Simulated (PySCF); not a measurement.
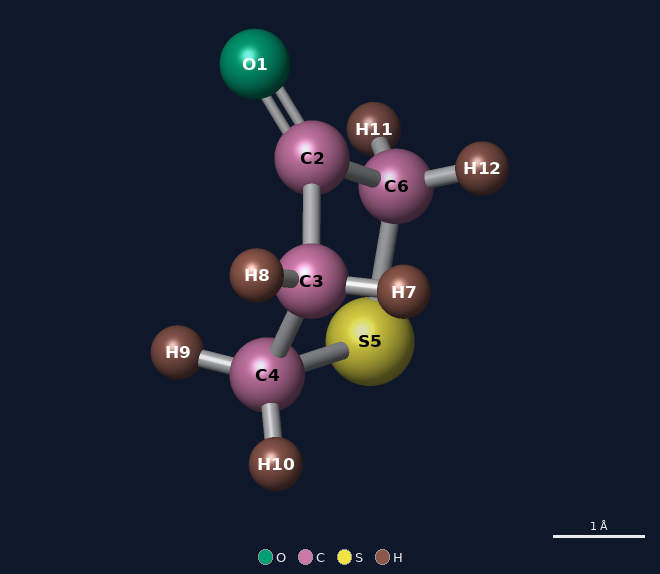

Orthographic view with a scale bar. Geometry: a frame of a GFN2-xTB molecular-dynamics simulation, not a minimum.

Write Cartesian coordinates in Å in the frame of the picture: x to the right, y up, z towards the viewer, origin at the mean of the atomic positions.

```xyz
12
C4H6OS
O   -0.76   2.14   0.24
C   -0.13   1.10   0.16
C   -0.13  -0.26   1.06
C   -0.62  -1.30  -0.04
S    0.52  -0.93  -1.36
C    0.81   0.78  -1.01
H    0.89  -0.38   1.23
H   -0.74  -0.20   1.99
H   -1.61  -1.05  -0.35
H   -0.53  -2.29   0.50
H    0.56   1.42  -1.85
H    1.76   0.98  -0.55
```

The PBE0/pcSseg-1 NMR shielding run behind this (12 atoms in its input) took 35 s of wall time on one thread (processor not recorded).
